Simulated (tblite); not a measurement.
**A workflow on Ga3Cl3O3 ((ClGaO)3 ring)**

Aim: a structure relaxation (GFN1-xTB), then the harmonic vibrations, then the response to a field, then a short trajectory (GFN1-xTB) of Ga3Cl3O3 ((ClGaO)3 ring). 

The results are computed with tblite 0.8.0.

4 further runs of the same task are left out: 4 set aside as unsound or not needed.

## 1. The molecule

Ga3Cl3O3: 9 atoms, total charge 0, spin state singlet. Geometry: a GFN2-xTB relaxation, a rough one for these elements and not checked as a minimum. The run starts from this shape.

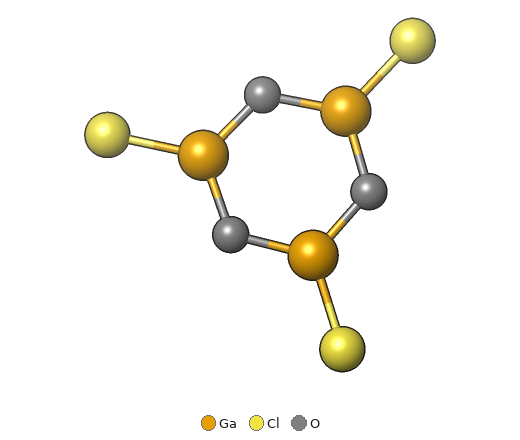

Viewed from a chosen angle; gallium amber, chlorine yellow, oxygen grey.

## 2. A geometry optimisation at GFN1-xTB (run 1)

File input.xyz:

```xyz
9
start geometry
Ga     0.312570     1.770890    -0.066540
Cl     0.557390     3.795980    -0.322880
O     -1.083720     1.109340     0.803180
Ga    -1.435030    -0.626140     0.888090
Cl    -3.173470    -1.330980     1.729440
O     -0.252160    -1.720340     0.148020
Ga     1.180980    -1.148960    -0.724110
Cl     2.448740    -2.452780    -1.683560
O      1.444700     0.602990    -0.771650
```

File job.py:

```python
"""GFN1-xTB geometry optimisation"""
import json
import numpy as np
from tblite.interface import Calculator
from tblite.interface import symbols_to_numbers
from scipy.optimize import minimize

symbols = list(map(str, np.loadtxt("input.xyz", skiprows=2, usecols=0, dtype=str, ndmin=1)))
numbers = np.array(symbols_to_numbers(symbols))
positions = np.loadtxt("input.xyz", skiprows=2, usecols=(1, 2, 3), ndmin=2) / 0.5291772

xtb = Calculator("GFN1-xTB", numbers, positions, charge=0, uhf=0)
xtb.set("verbosity", 0)
xtb.set("accuracy", 0.1)
last, frames, energies, grads = [None], [], [], []

def fun(x):
    xtb.update(x.reshape(-1, 3))
    last[0] = xtb.singlepoint(last[0])
    return float(last[0].get('energy')), last[0].get('gradient').ravel()

def show(x):
    e, g = fun(x)
    frames.append(x.reshape(-1, 3).tolist())
    energies.append(e)
    grads.append(g.reshape(-1, 3).tolist())
    print(f"{len(energies) - 1:4d} {e:16.9f} {np.abs(g).max():12.3e} {np.linalg.norm(g):12.3e}")

print("step      energy/Eh       max grad     grad norm")
show(positions.ravel())
opt = minimize(fun, positions.ravel(), jac=True, method="BFGS", callback=show, options={"gtol": 0.0001, "maxiter": 500})
print("converged:", opt.success, "-", opt.message)
fun(opt.x)
res = last[0]
final = opt.x.reshape(-1, 3)
print("final geometry (angstrom)")
for s, p in zip(symbols, final * 0.529177210903):
    print(f"{s:<2} {p[0]:12.6f} {p[1]:12.6f} {p[2]:12.6f}")
print(f"Total energy: {res.get('energy') * 27.211386:.8f} eV")
eps = np.atleast_2d(res.get("orbital-energies")) * 27.211386
occ = np.atleast_2d(res.get("orbital-occupations"))
filled = occ.sum(axis=0) if eps.shape[0] == 1 else occ[0]
homo = np.nonzero(filled > 0.5)[0].max()
print(f"HOMO {eps[0, homo]:.4f} eV")
if homo + 1 < eps.shape[1]:
    print(f"LUMO {eps[0, homo + 1]:.4f} eV, gap {eps[0, homo + 1] - eps[0, homo]:.4f} eV")
mu = res.get("dipole") * 2.541746
print(f"Dipole moment: {np.linalg.norm(mu):.4f} D, components " + " ".join(f"{c:.4f}" for c in mu))
q = res.get("charges")
print("Charges:", " ".join(f"{s}{i + 1}={c:+.4f}" for i, (s, c) in enumerate(zip(symbols, q))))
out = {k: np.asarray(res.get(k)).tolist() for k in ("energy", "gradient", "charges", "dipole", "orbital-energies", "orbital-occupations")}
out.update(symbols=symbols, positions=(positions * 0.529177210903).tolist(), final=final.tolist(), frames=frames, step_energies=energies, grads=grads, success=bool(opt.success))
json.dump(out, open("results.json", "w"))
```

Started as:

```console
python job.py
```

The log of the run:

```text
step      energy/Eh       max grad     grad norm
   0    -31.155250591    1.422e-02    3.525e-02
   1    -31.156210212    8.283e-03    1.986e-02
   2    -31.156741992    3.927e-03    7.837e-03
   3    -31.156820245    3.211e-03    7.034e-03
   4    -31.156926480    2.400e-03    5.142e-03
   5    -31.156965277    1.216e-03    2.562e-03
   6    -31.156973133    3.845e-04    1.038e-03
   7    -31.156974581    4.133e-04    9.212e-04
   8    -31.156976477    4.869e-04    1.117e-03
   9    -31.156979798    5.452e-04    1.458e-03
[... 16 lines of this table left out ...]
  26    -31.157147088    2.400e-04    5.413e-04
  27    -31.157147678    2.166e-04    4.791e-04
  28    -31.157148031    1.378e-04    3.498e-04
  29    -31.157148254    9.260e-05    2.229e-04
converged: True - Optimization terminated successfully.
final geometry (angstrom)
Ga     0.287691     1.763287    -0.104493
Cl     0.626221     3.825884    -0.223816
O     -1.149196     1.127350     0.727769
Ga    -1.447550    -0.621553     0.848213
Cl    -3.141688    -1.350034     1.839407
O     -0.279928    -1.740416     0.109285
Ga     1.161608    -1.141070    -0.741413
Cl     2.511354    -2.477245    -1.621359
O      1.431489     0.613797    -0.833603
Total energy: -847.82918779 eV
HOMO -12.4374 eV
LUMO -6.6653 eV, gap 5.7721 eV
Dipole moment: 0.0155 D, components 0.0104 0.0039 0.0108
Charges: Ga1=+0.6616 Cl2=-0.1273 O3=-0.5343 Ga4=+0.6616 Cl5=-0.1273 O6=-0.5343 Ga7=+0.6616 Cl8=-0.1273 O9=-0.5343
```

It took 0.76 s on 1 thread of Arm Neoverse V2, shared host.

Steps, from the record of the run:

```tsv
step	energy from the first frame kept (eV)	largest force (eV/Å)
0	0.0000	0.7419
2	-0.0406	0.2051
4	-0.0456	0.1270
6	-0.0469	0.0234
8	-0.0470	0.0282
10	-0.0472	0.0396
12	-0.0479	0.0590
14	-0.0483	0.0435
16	-0.0487	0.0639
18	-0.0497	0.0908
20	-0.0512	0.0523
22	-0.0515	0.0203
24	-0.0516	0.0159
26	-0.0516	0.0138
28	-0.0516	0.0080
29	-0.0516	0.0050
```

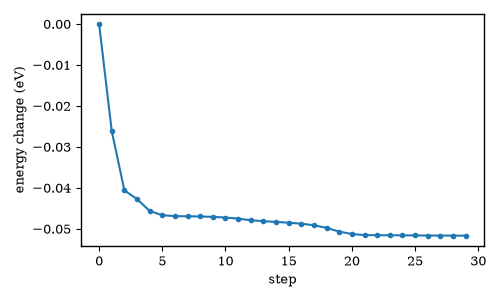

Energy along the run.

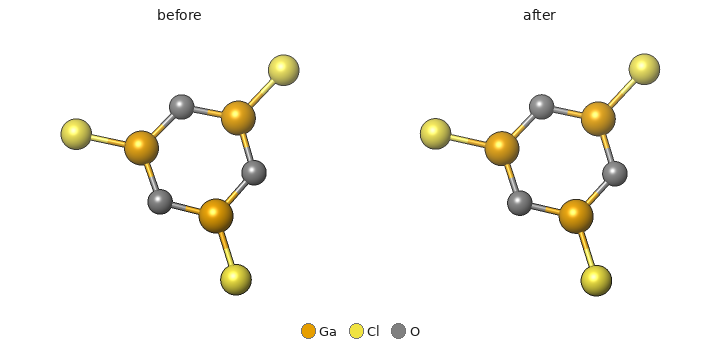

Before and after, at one scale.

After the run. Bond lengths: Ga1–Cl2 2.094 Å, Ga1–O3 1.778 Å, O3–Ga4 1.778 Å, Ga4–Cl5 2.094 Å, Ga4–O6 1.778 Å, O6–Ga7 1.778 Å, Ga7–Cl8 2.093 Å, Ga1–O9 1.778 Å, Ga7–O9 1.778 Å. Some angles: Cl2–Ga1–O3 120.6°, Cl2–Ga1–O9 120.6°, O3–Ga1–O9 118.7°, Ga1–O3–Ga4 121.3°, O3–Ga4–Cl5 120.7°, O3–Ga4–O6 118.7°, Cl5–Ga4–O6 120.6°, Ga4–O6–Ga7 121.3°, O6–Ga7–Cl8 120.6°, O6–Ga7–O9 118.7°.

## 3. Vibrational wavenumbers at GFN1-xTB (run 2)

File geom.xyz:

```xyz
9

Ga     0.287691     1.763287    -0.104493
Cl     0.626221     3.825884    -0.223816
O     -1.149196     1.127350     0.727769
Ga    -1.447550    -0.621553     0.848213
Cl    -3.141688    -1.350034     1.839407
O     -0.279928    -1.740416     0.109285
Ga     1.161608    -1.141070    -0.741413
Cl     2.511354    -2.477245    -1.621359
O      1.431489     0.613797    -0.833603
```

File job.py:

```python
import json
import numpy as np
from tblite.interface import Calculator
from tblite.interface import symbols_to_numbers
from ase.data import atomic_masses

symbols = list(map(str, np.loadtxt("geom.xyz", skiprows=2, usecols=0, dtype=str, ndmin=1)))
numbers = np.array(symbols_to_numbers(symbols))
positions = np.loadtxt("geom.xyz", skiprows=2, usecols=(1, 2, 3), ndmin=2) / 0.5291772

xtb = Calculator("GFN1-xTB", numbers, positions, charge=0, uhf=0)
xtb.set("verbosity", 0)
xtb.set("accuracy", 0.01)
result = xtb.singlepoint()
h = 0.005  # bohr
n = positions.size
H, D = np.zeros((n, n)), np.zeros((n, 3))
for a in range(n):
    g, d = [], []
    for sign in (1, -1):
        x = positions.ravel().copy()
        x[a] += sign * h
        xtb.update(x.reshape(-1, 3))
        y = xtb.singlepoint()
        g.append(y.get('gradient').ravel())
        d.append(y.get('dipole'))
    H[a], D[a] = (g[0] - g[1]) / (2 * h), (d[0] - d[1]) / (2 * h)
mass = np.repeat(atomic_masses[numbers], 3)
H = (H + H.T) / 2 / np.sqrt(np.outer(mass, mass))
# project out translations and rotations
com = positions - atomic_masses[numbers] @ positions / atomic_masses[numbers].sum()
T = [np.tile(v, len(numbers)) for v in np.eye(3)] + [np.cross(com, v).ravel() for v in np.eye(3)]
U, sv, _ = np.linalg.svd((np.array(T) * np.sqrt(mass)).T)
Q = U[:, (sv > 1e-3 * sv.max()).sum():]
w, V = np.linalg.eigh(Q.T @ H @ Q)
freq = np.sign(w) * np.sqrt(np.abs(w)) * 5140.487
inten = (((Q @ V).T / np.sqrt(mass)) @ D) ** 2
inten = inten.sum(axis=1) * 974.88
print(f"E = {result.get('energy'):.8f} Eh, max gradient {np.abs(result.get('gradient')).max():.2e} Eh/bohr")
print("mode   frequency/cm^-1   IR/(km/mol)")
for i, (v, s) in enumerate(zip(freq, inten), 1):
    print(f"{i:4d} {v:14.2f} {s:14.3f}")
zpe = freq[freq > 0].sum() / 2 / 219474.63
print(f"imaginary modes: {(freq < -10).sum()}, zero-point energy {zpe:.6f} Eh = {zpe * 27.211386:.4f} eV")
out = {k: np.asarray(result.get(k)).tolist() for k in ("energy", "gradient", "charges", "dipole", "orbital-energies", "orbital-occupations")}
out.update(symbols=symbols, positions=(positions * 0.529177210903).tolist(), frequencies=freq.tolist(), intensities=inten.tolist(), zpe=zpe)
json.dump(out, open("results.json", "w"))
```

Started as:

```console
python job.py
```

The log of the run:

```text
E = -31.15714825 Eh, max gradient 9.27e-05 Eh/bohr
mode   frequency/cm^-1   IR/(km/mol)
   1          38.01          4.830
   2          55.16          0.001
   3          55.20          0.001
   4          79.41         10.020
   5          79.52         10.054
   6         115.99          0.000
   7         133.41         15.481
   8         133.42         15.486
   9         139.30          0.012
  10         139.37          0.005
  11         166.71          0.002
  12         196.33        276.926
  13         429.27        274.203
  14         429.48        260.013
  15         430.22         15.279
  16         479.60         26.245
  17         479.62         26.444
  18         486.63          0.010
  19         612.20          0.015
  20         672.47        645.850
  21         672.83        645.385
imaginary modes: 0, zero-point energy 0.013724 Eh = 0.3734 eV
```

Wall time 0.7 s (1 thread of Arm Neoverse V2, shared host).

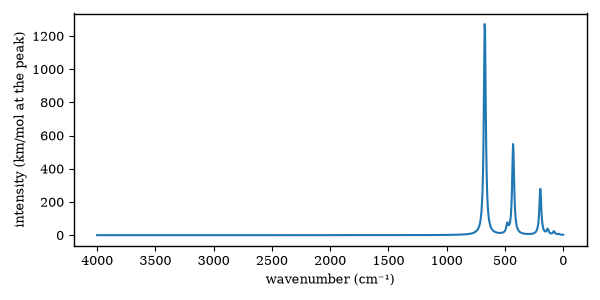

Harmonic infrared spectrum, unscaled, lines broadened by 10 cm⁻¹.

## 4. The polarisability at GFN1-xTB (run 3)

File molecule.xyz:

```xyz
9

Ga     0.287691     1.763287    -0.104493
Cl     0.626221     3.825884    -0.223816
O     -1.149196     1.127350     0.727769
Ga    -1.447550    -0.621553     0.848213
Cl    -3.141688    -1.350034     1.839407
O     -0.279928    -1.740416     0.109285
Ga     1.161608    -1.141070    -0.741413
Cl     2.511354    -2.477245    -1.621359
O      1.431489     0.613797    -0.833603
```

File run.py:

```python
# GFN1-xTB finite-field polarizability
import json
import numpy as np
from tblite.interface import Calculator
from tblite.library import ffi
from tblite.interface import symbols_to_numbers

symbols = list(map(str, np.loadtxt("molecule.xyz", skiprows=2, usecols=0, dtype=str, ndmin=1)))
numbers = np.array(symbols_to_numbers(symbols))
positions = np.loadtxt("molecule.xyz", skiprows=2, usecols=(1, 2, 3), ndmin=2) / 0.5291772

def dipole(field):
    tb = Calculator("GFN1-xTB", numbers, positions, charge=0, uhf=0)
    tb.set("verbosity", 0)
    tb.set("accuracy", 0.01)
    tb.add("electric-field", ffi.new("double[3]", list(field)))
    return tb.singlepoint()

F = 0.0005  # field step, atomic units
wfn = dipole([0.0, 0.0, 0.0])
alpha = np.array([(dipole(F * v).get('dipole') - dipole(-F * v).get('dipole')) / (2 * F) for v in np.eye(3)])
print(f"E = {wfn.get('energy'):.8f} Eh")
print("polarizability tensor (bohr^3)")
for row in alpha:
    print("".join(f"{v:12.4f}" for v in row))
w = np.linalg.eigvalsh((alpha + alpha.T) / 2)
print("principal values", np.round(w, 3), " isotropic %.3f" % w.mean())
out = {k: np.asarray(wfn.get(k)).tolist() for k in ("energy", "gradient", "charges", "dipole", "orbital-energies", "orbital-occupations")}
out.update(symbols=symbols, positions=(positions * 0.529177210903).tolist(), alpha=alpha.tolist())
json.dump(out, open("results.json", "w"))
```

Started as:

```console
python run.py
```

The log of the run:

```text
E = -31.15714825 Eh
polarizability tensor (bohr^3)
    143.0768      1.0197    -23.9409
      1.0197    157.5573      1.6357
    -23.9409      1.6357    117.9362
principal values [103.398 157.539 157.634]  isotropic 139.523
```

Wall time 0.2 s (1 thread of Arm Neoverse V2, shared host).

## 5. A short trajectory at GFN1-xTB (coupling 0.02 1/fs, Andersen dynamics, md temperature 400 K, start temperature 400 K) (run 4)

geom.xyz is that of step 3.

File job.py:

```python
import json
import numpy as np
from ase.io import read
from tblite.ase import TBLite
from ase.units import kJ, mol as mol_
from ase.units import Debye
from ase import units
from ase.md.velocitydistribution import MaxwellBoltzmannDistribution, Stationary, ZeroRotation
from ase.md.andersen import Andersen

molecule = read("geom.xyz")
start = molecule.get_positions()

molecule.calc = TBLite(method="GFN1-xTB", charge=0, verbosity=0)
MaxwellBoltzmannDistribution(molecule, temperature_K=400, rng=np.random.default_rng(625))
Stationary(molecule)
ZeroRotation(molecule)
dyn = Andersen(molecule, timestep=1.0 * units.fs, temperature_K=400, andersen_prob=0.02, rng=np.random.RandomState(625), trajectory="md.traj", logfile="-", loginterval=20)
dyn.run(400)
print(f"E: {molecule.get_potential_energy() / (kJ / mol_):.6f} kJ/mol")
print(f"Dipole: {np.linalg.norm(molecule.get_dipole_moment()) / Debye:.4f} D")
print("Charges:", np.round(molecule.get_charges(), 4))
print("Final positions (angstrom):")
for a in molecule:
    print(f"{a.symbol:<2} {a.x:12.6f} {a.y:12.6f} {a.z:12.6f}")
json.dump(dict(energy=molecule.get_potential_energy(), forces=molecule.get_forces().tolist(), dipole=molecule.get_dipole_moment().tolist(), charges=molecule.get_charges().tolist(),
               symbols=molecule.get_chemical_symbols(), start=start.tolist(), final=molecule.positions.tolist()), open("results.json", "w"))
```

Started as:

```console
python job.py
```

The log of the run:

```text
Time[ps]      Etot[eV]     Epot[eV]     Ekin[eV]    T[K]
0.0000        -847.6184    -847.8292       0.2108   181.2
0.0200        -847.6308    -847.7450       0.1142    98.2
0.0400        -847.5514    -847.6956       0.1442   123.9
0.0600        -847.5117    -847.7164       0.2047   176.0
0.0800        -847.4487    -847.6995       0.2507   215.5
0.1000        -847.3600    -847.7081       0.3481   299.2
0.1200        -847.3566    -847.6120       0.2554   219.5
0.1400        -847.3575    -847.5961       0.2385   205.1
0.1600        -847.2074    -847.5266       0.3192   274.4
0.1800        -847.1676    -847.5691       0.4015   345.1
0.2000        -847.2868    -847.6821       0.3953   339.8
0.2200        -847.2034    -847.6270       0.4237   364.2
0.2400        -847.2304    -847.6232       0.3929   337.7
0.2600        -847.1324    -847.4475       0.3151   270.9
0.2800        -847.0731    -847.4242       0.3511   301.8
0.3000        -847.0276    -847.3853       0.3577   307.4
0.3200        -847.1449    -847.6345       0.4896   420.9
0.3400        -847.2336    -847.5330       0.2994   257.4
0.3600        -846.9117    -847.4169       0.5052   434.3
0.3800        -846.8746    -847.3283       0.4537   390.0
0.4000        -846.9806    -847.2857       0.3051   262.3
E: -81750.647103 kJ/mol
Dipole: 1.6490 D
Charges: [ 0.663  -0.1456 -0.5272  0.6615 -0.1264 -0.5304  0.6626 -0.1253 -0.5322]
Final positions (angstrom):
Ga     0.365457     1.651691    -0.052834
Cl     0.492141     3.744799    -0.156944
O     -1.289543     1.256769     0.518328
Ga    -1.610701    -0.579796     0.534069
Cl    -3.345693    -1.621830     1.369242
O     -0.203712    -1.748008     0.276084
Ga     1.334862    -1.096871    -0.318680
Cl     2.559594    -2.155257    -1.640210
O      1.754919     0.672160    -0.553946
```

Wall time 4.2 s (1 thread of Arm Neoverse V2, shared host).

Steps, from the record of the run:

```tsv
step	potential energy change (eV)	largest force (eV/Å)	temperature (K)
0	0.0000	0.0050	181
20	0.0842	0.9824	98
40	0.1336	1.3538	124
60	0.1128	0.9666	176
80	0.1297	1.7209	216
100	0.1211	1.3898	299
120	0.2172	1.5429	220
140	0.2331	1.0606	205
160	0.3026	2.1421	274
180	0.2601	1.8513	345
200	0.1471	1.2048	340
220	0.2022	2.2188	364
240	0.2060	1.3630	338
260	0.3817	1.3463	271
280	0.4050	1.5843	302
300	0.4439	1.3369	307
320	0.1947	1.0972	421
340	0.2962	1.4130	257
360	0.4123	1.5555	434
380	0.5009	1.5676	390
400	0.5434	1.7582	262
```

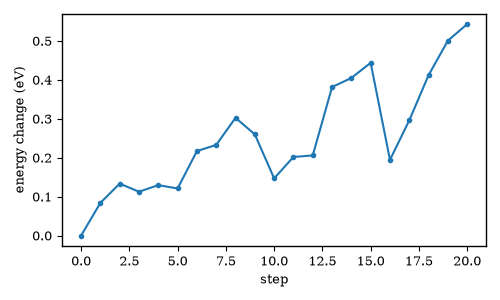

Energy along the run.

## 6. Outcome

| quantity | value |
| --- | --- |
| run 1, GFN1-xTB: total energy at the end | -31.15715 Eh |
| run 1, GFN1-xTB: dipole moment | 0.02 D |
| run 1, GFN1-xTB: HOMO energy | -12.44 eV |
| run 1, GFN1-xTB: LUMO energy | -6.67 eV |
| run 1, GFN1-xTB: HOMO–LUMO gap | 5.77 eV |
| run 2, GFN1-xTB: largest force on an atom | 0.005 eV/Å |
| run 2, GFN1-xTB: lowest harmonic wavenumber | 38 cm⁻¹ |
| run 2, GFN1-xTB: highest harmonic wavenumber | 673 cm⁻¹ |
| run 2, GFN1-xTB: zero-point energy | 36.0 kJ/mol |
| run 3, GFN1-xTB: mean static polarisability | 139.5 bohr³ |
| run 4, GFN1-xTB: potential energy of the last frame | -31.13718 Eh |

What this shows: The optimisation (run 1, GFN1-xTB) took 29 steps and changed the energy by -0.052 eV. All 21 modes (run 2, GFN1-xTB) are real, so the shape is a minimum at this level. Mulliken charges (run 4, GFN1-xTB) run from -0.53 on O9 to +0.66 on Ga1. The run spans only 400 fs, so it is not equilibrated: the temperature averages 335 K over its second half, against 181 K at the start.
